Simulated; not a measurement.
# Zr2Ti3Ge3O8: random occupations of a lattice, part 2 of 4

This session takes Zr2Ti3Ge3O8 and sets out to see how the arrangement of the elements on one lattice changes energy, volume and gap.

DFT PBE, scalar-relativistic, plane waves, PAW.

**3. The output, continued: elements placed on the wurtzite lattice with unlike neighbours**

Output, continued:

```text
relax step  18: F+E_penalty+E_count = -33304.66241729 eV  Δ(F+E_penalty+E_count) = -2.556e-2 eV  max|allowed force component| = 1.623e-1 eV/Å  Δτ_max = 0.0586 Å  P = -0.233 GPa  Ω = 239.178 Å³  energy of the carried Pulay correction = +7.123e-3 eV  (7 SCF iters, dr2 threshold 1.60e-6 eV, accepted)
relax step  19: F+E_penalty+E_count = -33304.68268727 eV  Δ(F+E_penalty+E_count) = -2.027e-2 eV  max|allowed force component| = 1.693e-1 eV/Å  Δτ_max = 0.0373 Å  P = +0.344 GPa  Ω = 237.216 Å³  energy of the carried Pulay correction = +1.208e-2 eV  (7 SCF iters, dr2 threshold 1.60e-6 eV, accepted)
relax step  20: F+E_penalty+E_count = -33304.69089955 eV  Δ(F+E_penalty+E_count) = -8.212e-3 eV  max|allowed force component| = 9.825e-2 eV/Å  Δτ_max = 0.0304 Å  P = -0.075 GPa  Ω = 237.478 Å³  energy of the carried Pulay correction = +1.141e-2 eV  (8 SCF iters, dr2 threshold 1.60e-6 eV, accepted)
relax step  21: F+E_penalty+E_count = -33304.69391877 eV  Δ(F+E_penalty+E_count) = -3.019e-3 eV  max|allowed force component| = 5.526e-2 eV/Å  Δτ_max = 0.0187 Å  P = -0.029 GPa  Ω = 237.376 Å³  energy of the carried Pulay correction = +1.167e-2 eV  (8 SCF iters, dr2 threshold 6.03e-7 eV, accepted)
relax step  22: F+E_penalty+E_count = -33304.69490271 eV  Δ(F+E_penalty+E_count) = -9.839e-4 eV  max|allowed force component| = 4.719e-2 eV/Å  Δτ_max = 0.0254 Å  P = +0.007 GPa  Ω = 237.000 Å³  energy of the carried Pulay correction = +1.263e-2 eV  (9 SCF iters, dr2 threshold 1.91e-7 eV, accepted)
relax step  23: F+E_penalty+E_count = -33304.69421239 eV  Δ(F+E_penalty+E_count) = +6.903e-4 eV  max|allowed force component| = 5.778e-2 eV/Å  Δτ_max = 0.0218 Å  P = +0.050 GPa  Ω = 237.230 Å³  energy of the carried Pulay correction = +1.204e-2 eV  (9 SCF iters, dr2 threshold 1.39e-7 eV, rejected (line search))
relax step  24: F+E_penalty+E_count = -33304.69570580 eV  Δ(F+E_penalty+E_count) = -8.031e-4 eV  max|allowed force component| = 1.271e-2 eV/Å  Δτ_max = 0.0106 Å  P = -0.004 GPa  Ω = 237.212 Å³  energy of the carried Pulay correction = +1.209e-2 eV  (11 SCF iters, accepted)
relax step  25: F+E_penalty+E_count = -33304.76433943 eV  Δ(F+E_penalty+E_count) = -6.863e-2 eV  max|allowed force component| = 1.985e-2 eV/Å  Δτ_max = 0.0000 Å  P = +0.395 GPa  Ω = 237.212 Å³  stress off target by 1.00e0 GPa  SCF on the basis re-selected at this cell (its energy is not comparable with the rows above)  (10 SCF iters)
relax step  26: F+E_penalty+E_count = -33304.76782596 eV  Δ(F+E_penalty+E_count) = -3.487e-3 eV  max|allowed force component| = 5.168e-2 eV/Å  Δτ_max = 0.0111 Å  P = -0.258 GPa  Ω = 238.042 Å³  energy of the carried Pulay correction = -2.010e-3 eV  (8 SCF iters, dr2 threshold 1.60e-6 eV, accepted)
relax step  27: F+E_penalty+E_count = -33304.76700740 eV  Δ(F+E_penalty+E_count) = +8.186e-4 eV  max|allowed force component| = 5.863e-2 eV/Å  Δτ_max = 0.0286 Å  P = -0.188 GPa  Ω = 238.329 Å³  energy of the carried Pulay correction = -2.721e-3 eV  (6 SCF iters, dr2 threshold 3.23e-7 eV, rejected (line search))
relax step  28: F+E_penalty+E_count = -33304.77079084 eV  Δ(F+E_penalty+E_count) = -2.965e-3 eV  max|allowed force component| = 3.228e-2 eV/Å  Δτ_max = 0.0139 Å  P = -0.007 GPa  Ω = 237.632 Å³  energy of the carried Pulay correction = -9.653e-4 eV  (11 SCF iters, accepted)
iter 1 solved again at ethr=6.76e-8 eV; its pass at ethr=3.10e-3 eV (dr2=1.01e-4 eV) is discarded
SCF iter   1: F=—  HF=-33304.768614 eV  |F-HF|=—  |Δ(HF+E_count)|=         —  Δρ=2.64e-4  dr2=4.37e-6  ethr=6.76e-8  ⟨swp⟩=3.0  Hψ=2457  notcnv=0
preconditioner: auto → Resta (q_TF=auto, 2.527 Å⁻¹)  ε∞=4.3  [insulator: Δε(μ)=0.260 eV  Ē_g=13.936 eV  σ=0.100 eV  W_gap=0.93  n_scr=68 (ndim 8)  ℏωp=25.3 eV  f_vac=0.055  D(μ)=1.38/eV (n_scr^D=0)  ε∞_Penn≈4.3]
SCF iter   2: F=—  HF=-33304.770544 eV  |F-HF|=—  |Δ(HF+E_count)|=   1.93e-3  Δρ=1.34e-4  dr2=1.26e-6  ethr=2.91e-9  ⟨swp⟩=2.0  Hψ=638  notcnv=0
SCF iter   3: F=—  HF=-33304.771217 eV  |F-HF|=—  |Δ(HF+E_count)|=   6.73e-4  Δρ=3.47e-5  dr2=4.07e-6  ethr=8.40e-10  ⟨swp⟩=2.0  Hψ=662  notcnv=0  recentre
SCF iter   4: F=—  HF=-33304.771225 eV  |F-HF|=—  |Δ(HF+E_count)|=   8.29e-6  Δρ=7.17e-6  dr2=1.20e-7  ethr=8.40e-10  ⟨swp⟩=2.0  Hψ=661  notcnv=0
SCF iter   5: F=—  HF=-33304.771226 eV  |F-HF|=—  |Δ(HF+E_count)|=   6.88e-7  Δρ=2.58e-6  dr2=1.73e-8  ethr=8.02e-11  ⟨swp⟩=2.0  Hψ=466  notcnv=0
SCF iter   6: F=-33304.771226 eV  HF=-33304.771226 eV  |F-HF|=5.19e-9  |Δ(HF+E_count)|=   6.98e-8  Δρ=1.07e-6  dr2=3.37e-9  ethr=3.84e-12  ⟨swp⟩=5.0  Hψ=1185  notcnv=0
SCF 29 converged in 6 iterations: F = -33304.771226 eV  dr2 = 3.37e-9
relax step  29: F+E_penalty+E_count = -33304.77122569 eV  Δ(F+E_penalty+E_count) = -4.348e-4 eV  max|allowed force component| = 3.261e-2 eV/Å  Δτ_max = 0.0000 Å  P = +0.003 GPa  Ω = 237.632 Å³  stress off target by 9.22e-2 GPa  SCF on the basis re-selected at this cell (its energy is not comparable with the rows above)  (6 SCF iters)
basis re-selected at this cell: Δ(F+E_penalty+E_count) = -4.348e-4 eV, ΔP = +0.010 GPa vs the last step (what re-selecting the basis moved, of the pressure what is left beyond the Pulay correction that the steps carried, after the strain that the cell walked since its last selection, with what the two solves' SCF thresholds leave and, on support functions, any second-order correction that the steps lacked; it is no measure of the basis error at this ecutwfc). This SCF's stress stands 9.22e-2 GPa from its target on what of the cell is left free (relax.cell.stress_tol is 3.00e-1 GPa) and its largest allowed force component is 3.26e-2 eV/Å (relax.f_tol is 4.00e-2 eV/Å): within both
SCF converged after 6 iterations
Free energy (F): -33304.771226 eV
Harris-Foulkes:  -33304.771226 eV  (|F-HF|=5.19e-9)
Internal energy: -33304.764319 eV  (E = F + TS)
E sigma→0 (E₀):  -33304.767772 eV
Entropy (-TS):   -0.006907 eV (-0.432 meV/atom)
Fermi energy:    10.260400 eV
--- Per-component energies (eV) ---
  E_band       = -1340.085304
  E_kinetic    = 3216.952340
  E_local      = -14989.420471  (includes V_loc(G=0)·N_el)
  E_nonlocal   = 1804.305100
  E_hartree    = 6099.666549
  E_xc         = -1435.048414
  E_vxc        = -1697.262902  (∫ρ·V_xc dr)
  E_paw        = -16361.106456  (= ΣΔE_a)
  E_vpaw       = -1874.016949  (= ΣTr[D̂ρ^β])
  E_aug_tail   = 0.020987  (compensation charges beyond the density's cutoff)
  E_ewald      = -11640.133954
  E_smearing   = -0.006907  (= −TS)
  E_closure    = -0.000000  (closes the sum)
  Σ components = -33304.771226   (vs F -33304.771226, Δ=0.00e0)
--- Forces (eV/Å), atoms counted from 1 ---
  atom   1  O      0.02071478    -0.00665634     0.00392598
  atom   2  O      0.00604424     0.01848981    -0.03261244
  atom   3  O     -0.01759240    -0.01711778     0.00171242
  atom   4  O      0.02432146    -0.00309750    -0.01157568
  atom   5  O      0.00039973    -0.00018462    -0.00732649
  atom   6  O     -0.03120215     0.00377737     0.01392904
  atom   7  O      0.00773721    -0.00382132    -0.00511191
  atom   8  O     -0.00223727     0.00389958    -0.02421031
  atom   9  Ti     0.00733963     0.01436010    -0.00247059
  atom  10  Ti    -0.02281423     0.00653302     0.01324288
  atom  11  Ti    -0.00440501    -0.01472953    -0.02076938
  atom  12  Ge    -0.01017738    -0.00232909     0.01751835
  atom  13  Ge     0.00545442    -0.00893632     0.00082205
  atom  14  Ge    -0.00462444     0.00272173     0.01268996
  atom  15  Zr     0.02162001     0.00704818     0.02549219
  atom  16  Zr    -0.00057497     0.00005519     0.01475235
  max |Σ_I F_I| component: 1.25e-5 eV/Å
--- Stress (GPa, compression-positive) ---
       -0.042424      -0.021984       0.023635
       -0.021984       0.025097      -0.058780
        0.023635      -0.058780       0.026339
  P = ⅓ Tr σ = 0.0030 GPa (0.030 kbar)
--- Band table (eV) ---
  k-point 0: bands = ["-48.1939", "-47.8682", "-47.6427", "-40.0099", "-39.7158", "-24.6168", "-24.5776", "-24.4231", "-24.3834", "-24.1591", "-24.1168", "-24.0447", "-23.9443", "-23.7870", "-18.2404", "-18.2322", "-18.1418", "-17.9861", "-17.9603", "-17.8158", "-14.6517", "-14.5730", "-14.5608", "-14.5363", "-14.5240", "-14.5167", "-14.4844", "-14.4358", "-14.4220", "-14.3891", "-14.3456", "-14.3377", "-14.3264", "-14.2957", "-14.2718", "-9.7028", "-9.5238", "-9.1058", "-8.9065", "-8.8077", "-8.6339", "-8.6071", "-8.2356", "0.0691", "1.2867", "2.1435", "3.3709", "3.5285", "3.6577", "3.7925", "3.9367", "4.0060", "4.1991", "4.3205", "4.3929", "4.5064", "4.6180", "4.8363", "5.0251", "5.1420", "5.2241", "5.4243", "5.5354", "5.7531", "5.8811", "6.1541", "6.3426", "6.4912", "6.7060", "7.0432", "8.0989", "8.4501", "8.9246", "9.3763", "9.8326", "10.5936", "10.8568", "11.0181", "11.0790", "11.3230", "11.4146", "11.5563", "11.6440", "11.8617", "11.9150", "12.0667", "12.2276", "12.4612", "12.6050", "12.7667", "12.9162"]
  k-point 1: bands = ["-48.1939", "-47.8682", "-47.6427", "-40.0099", "-39.7158", "-24.6175", "-24.5776", "-24.4232", "-24.3834", "-24.1593", "-24.1171", "-24.0447", "-23.9445", "-23.7870", "-18.2405", "-18.2280", "-18.1417", "-17.9856", "-17.9561", "-17.8150", "-14.6517", "-14.5730", "-14.5608", "-14.5365", "-14.5238", "-14.5167", "-14.4844", "-14.4357", "-14.4221", "-14.3891", "-14.3457", "-14.3377", "-14.3264", "-14.2957", "-14.2717", "-9.7519", "-9.5240", "-9.1989", "-9.0486", "-8.8343", "-8.5066", "-8.4136", "-8.2414", "0.1022", "1.1303", "2.1895", "3.4156", "3.5277", "3.6407", "3.8570", "3.9539", "4.1885", "4.3101", "4.3992", "4.4623", "4.5823", "4.7341", "4.8511", "4.9065", "5.1203", "5.2061", "5.3472", "5.5063", "5.7115", "5.8249", "6.0459", "6.2066", "6.3354", "6.6359", "7.0866", "8.1051", "8.4379", "8.7111", "9.2449", "9.9420", "10.5433", "10.7744", "10.9750", "10.9860", "11.3029", "11.3787", "11.5102", "11.7226", "11.7932", "11.9777", "12.1684", "12.3209", "12.4017", "12.6259", "12.7799", "12.9403"]
  k-point 2: bands = ["-48.1939", "-47.8682", "-47.6427", "-40.0099", "-39.7158", "-24.6175", "-24.5776", "-24.4230", "-24.3836", "-24.1593", "-24.1171", "-24.0446", "-23.9445", "-23.7871", "-18.2405", "-18.2280", "-18.1416", "-17.9856", "-17.9561", "-17.8150", "-14.6517", "-14.5730", "-14.5607", "-14.5363", "-14.5240", "-14.5167", "-14.4844", "-14.4357", "-14.4220", "-14.3892", "-14.3456", "-14.3378", "-14.3264", "-14.2957", "-14.2718", "-9.7528", "-9.5205", "-9.1967", "-9.0589", "-8.8288", "-8.5034", "-8.4174", "-8.2407", "0.0525", "1.2742", "2.1891", "3.3261", "3.4701", "3.6804", "3.7500", "3.9015", "4.0689", "4.2761", "4.3401", "4.4371", "4.6655", "4.7402", "4.9355", "5.0325", "5.1844", "5.3834", "5.4773", "5.5230", "5.6377", "5.7773", "5.9368", "6.0995", "6.4930", "6.6174", "6.9196", "8.2403", "8.3721", "8.8283", "9.3057", "10.1295", "10.3890", "10.8449", "10.9796", "11.1610", "11.1991", "11.2985", "11.4630", "11.5554", "11.8224", "11.9421", "12.0519", "12.2767", "12.4352", "12.5809", "12.7721", "12.9029"]
  k-point 3: bands = ["-48.1939", "-47.8682", "-47.6427", "-40.0099", "-39.7158", "-24.6168", "-24.5776", "-24.4230", "-24.3836", "-24.1590", "-24.1168", "-24.0448", "-23.9443", "-23.7870", "-18.2404", "-18.2322", "-18.1419", "-17.9861", "-17.9603", "-17.8157", "-14.6517", "-14.5730", "-14.5606", "-14.5365", "-14.5239", "-14.5168", "-14.4844", "-14.4357", "-14.4220", "-14.3891", "-14.3456", "-14.3378", "-14.3264", "-14.2957", "-14.2718", "-9.7012", "-9.5245", "-9.0995", "-8.9182", "-8.7958", "-8.6743", "-8.5756", "-8.2341", "0.1192", "1.1570", "2.1898", "3.3717", "3.5286", "3.7257", "3.7841", "3.9550", "3.9853", "4.1947", "4.2398", "4.4901", "4.5510", "4.6896", "4.8669", "4.9636", "5.0725", "5.2783", "5.3766", "5.5381", "5.6617", "5.8680", "6.0906", "6.3137", "6.5364", "6.7556", "7.1098", "8.2820", "8.4986", "8.7106", "9.1553", "10.0956", "10.4325", "10.8952", "11.0554", "11.2350", "11.2580", "11.3560", "11.4677", "11.6811", "11.7595", "11.9447", "12.0703", "12.2642", "12.4073", "12.5391", "12.6989", "12.8182"]
--- Relaxed structure (27 steps of the walk, 24 accepted, 2 SCFs on fresh bases) ---
  F+E_penalty+E_count = -33304.77122569 eV   max|allowed force component| = 3.261e-2 eV/Å   (the final SCF, on the basis selected at the relaxed cell)
  cell:  # Å, volume = 237.6319 Å³
    - [-0.13735530696124812, 0.24443432586457184, -6.0762847349419395]
    - [3.6999367608441442, 5.435098645303359, -0.17655392764122016]
    - [3.566145196220724, -5.357854049129559, 0.3461283806797981]
  atoms:
    - { symbol: O, position: [0.5298185793335941, 0.21568546038231468, 0.3457268037313258] }
    - { symbol: O, position: [0.7266014536236313, 0.22676002601370956, 0.8837058780111117] }
    - { symbol: O, position: [0.7104837169771685, 0.6068787324257523, 0.29880713743215465] }
    - { symbol: O, position: [0.4838870925250734, 0.5798375107253181, 0.9337951817095794] }
    - { symbol: O, position: [0.16745504174030537, 0.2953484198125522, 0.6195763314577373] }
    - { symbol: O, position: [0.18251082025847684, 0.40362062494353573, 0.1380606778493578] }
    - { symbol: O, position: [0.059297690382860466, 0.8243162776214938, 0.6306934451844428] }
    - { symbol: O, position: [0.22110715007946524, 0.8386471202798258, 0.25864479981290145] }
    - { symbol: Ti, position: [0.01815310332396234, 0.664103519973024, 0.327731593612873] }
    - { symbol: Ti, position: [0.47044353531222916, 0.319135223876489, 0.6633183075203698] }
    - { symbol: Ti, position: [0.5065413790108665, 0.3611344276814769, 0.1210468109290448] }
    - { symbol: Ge, position: [-0.027134781796878265, -0.013185119853615666, 0.16982076659079662] }
    - { symbol: Ge, position: [0.7912175515552053, 0.6567036418309596, 0.79569433468506] }
    - { symbol: Ge, position: [0.5239005251236267, 0.9611117754554026, 0.768599589237915] }
    - { symbol: Zr, position: [1.064100777953995, 0.16173753916953265, 0.8209311552599718] }
    - { symbol: Zr, position: [0.5442866867964192, 0.8694610468622282, 0.21672241447535673] }
```

It took 1.8 min on 4 threads of Intel Xeon 6975P-C (Granite Rapids), shared host; peak memory 0.85 GiB.

The steps of the relaxation:

| step | energy from step 1 (eV/cell) | largest force component (eV/Å) | pressure (GPa) | volume (Å³) |
| --- | --- | --- | --- | --- |
| 1 | 0.0000 | 1.8417 | -2.04 | 242.03 |
| 2 | -2.7516 | 2.2137 | -0.65 | 238.62 |
| 3 | -5.5244 | 1.7329 | -1.79 | 238.09 |
| 4 | -7.7278 | 1.5625 | -0.30 | 234.18 |
| 5 | -9.1952 | 1.0782 | 1.24 | 234.79 |
| 6 | -10.0830 | 0.6565 | 0.88 | 239.25 |
| 7 | -10.5900 | 0.7016 | -0.13 | 245.82 |
| 8 | -10.8198 | 0.7586 | 0.50 | 244.45 |
| 9 | -10.9669 | 0.3305 | -0.04 | 246.09 |
| 10 | -11.0906 | 0.2918 | -0.08 | 244.04 |
| 11 | -11.2351 | 0.4446 | -0.10 | 242.94 |
| 12 | -11.4057 | 0.4872 | -0.24 | 242.09 |
| 13 | -11.5243 | 0.7785 | -0.04 | 241.49 |
| 14x | -11.5069 | 1.1694 | -0.39 | 243.27 |
| 15 | -11.7058 | 0.3937 | -0.11 | 241.48 |
| 16 | -11.8005 | 0.3271 | -0.39 | 241.36 |
| 17 | -11.8660 | 0.2291 | 0.20 | 239.12 |
| 18 | -11.8915 | 0.1623 | -0.23 | 239.18 |
| 19 | -11.9118 | 0.1693 | 0.34 | 237.22 |
| 20 | -11.9200 | 0.0982 | -0.08 | 237.48 |
| 21 | -11.9230 | 0.0553 | -0.03 | 237.38 |
| 22 | -11.9240 | 0.0472 | 0.01 | 237.00 |
| 23x | -11.9233 | 0.0578 | 0.05 | 237.23 |
| 24 | -11.9248 | 0.0127 | 0.00 | 237.21 |
| 25 | -11.9934 | 0.0198 | 0.40 | 237.21 |
| 26 | -11.9969 | 0.0517 | -0.26 | 238.04 |
| 27x | -11.9961 | 0.0586 | -0.19 | 238.33 |
| 28 | -11.9999 | 0.0323 | -0.01 | 237.63 |
| 29 | -12.0003 | 0.0326 | 0.00 | 237.63 |

Step 1 is the start. Steps 25, 29 repeat the geometry before on a plane-wave basis chosen anew for that cell, so the energy can jump there without any move; the table keeps such jumps. 3 steps were tried and not accepted (marked x).

| input's cell | before | after | change |
| --- | --- | --- | --- |
| a (Å) | 5.681 | 6.083 | +7.1 % |
| b (Å) | 7.014 | 6.577 | -6.2 % |
| c (Å) | 7.014 | 6.445 | -8.1 % |
| α (°) | 120.00 | 112.15 | -7.85° |
| β (°) | 90.00 | 95.71 | +5.71° |
| γ (°) | 90.00 | 87.29 | -2.71° |
| volume (Å³/atom) | 15.13 | 14.85 | -1.8 % |

The atom that moved most is O4, by 1.33 Å, apart from the change of the cell.

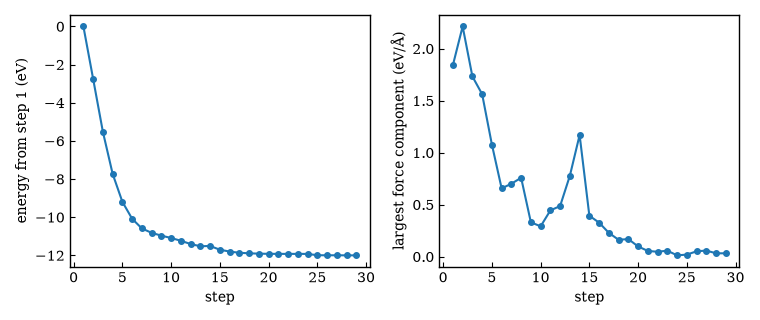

How energy and force went from step to step.

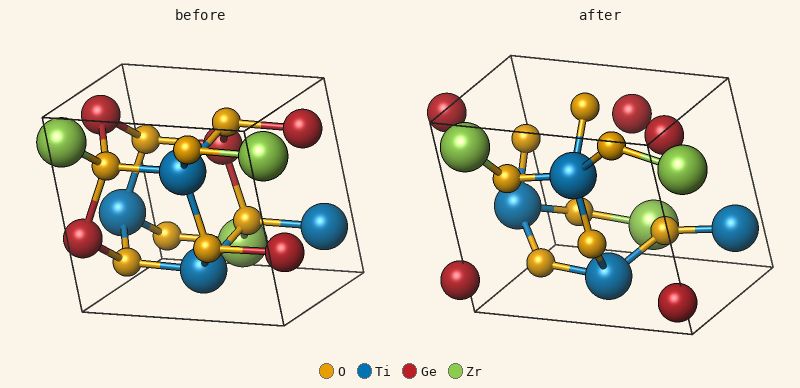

Before and after, at one scale, seen slightly off an axis. One cell is drawn; atoms on the faces stand again on the opposite ones.

[end of part 2 of 4]
